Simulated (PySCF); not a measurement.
**Run report: Li, atomic calculation**

Li, configuration 1s2 2s1, multiplicity 2. Computed at this level: unrestricted HF, STO-3G, non-relativistic, point nucleus (PySCF).

## Input file
```python
from pyscf import gto, scf, dft, mp, cc
import basis_set_exchange as bse
mol = gto.M(atom="Li 0 0 0", charge=0, spin=1, symmetry="D2h",
            basis=gto.basis.parse(bse.get_basis("STO-3G", elements=["Li"], fmt="nwchem", header=False)))
mf = scf.UHF(mol)
mf.irrep_nelec = {'Ag': (2, 1)}
mf.kernel()
```

The script is an equivalent of what the driver set up; the driver started from orbitals of its own, so the log can be shorter than this script's would be, and it computed the properties (radii, ⟨L²⟩, response) afterwards. It held the occupations shell by shell, which the script's counts by irreducible representation don't always enforce.

Hardware: 1 thread of Arm Neoverse N1, 45 GiB of memory available, shared host.

The run was one of a batch that the task file lists, launched with:
```bash
OMP_NUM_THREADS=1 python <driver script> TASK.json OUT
```

## Log (extracts)
```
damping factor = 0
level_shift factor = 0
DIIS = <class 'pyscf.scf.diis.CDIIS'>
diis_start_cycle = 1
diis_space = 10
diis_damp = 0
SCF conv_tol = 1e-09
SCF conv_tol_grad = None
number electrons alpha = 2  beta = 1
cycle= 1 E= -7.31552600555543  delta_E= 8.88e-16  |g|= 6.94e-16  |ddm|= 1.67e-15
converged SCF energy = -7.31552600555543  <S^2> = 0.75  2S+1 = 2
```

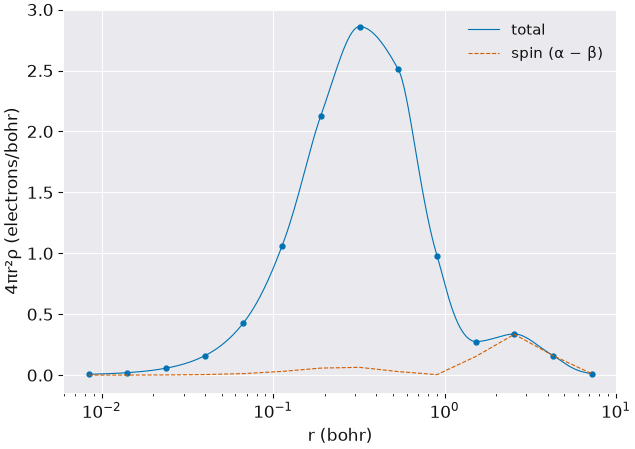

Fig. 1: Spherically averaged radial density 4πr²ρ of the mean field and its spin part; markers are the stored points, which are sparse, and the line is a monotone interpolation between them. The largest stored value is 2.86 electrons/bohr at r = 0.32 bohr. Root-mean-square radii of the shells: 1s 0.664, 2s 3.49 bohr.

## Outcome

- outcome: converged
- total energy: −7.315526 hartree
- kinetic energy: 7.429424 hartree
- −E/T (1 by the virial theorem at the basis-set limit): 0.9847
- ⟨S²⟩: 0.750
- SCF iterations: 1

## What is odd here

This input holds a deliberate oddity: minimal basis. The program ran to the end. Its numbers are those of this setting; this run alone doesn't show how far the oddity moves them.

Timing: the PySCF run behind this took 0.04 s (wall time) on one thread of Arm Neoverse N1. The machine was shared with other jobs, which can slow a run. Work shared with other runs, such as the integrals, isn't counted.
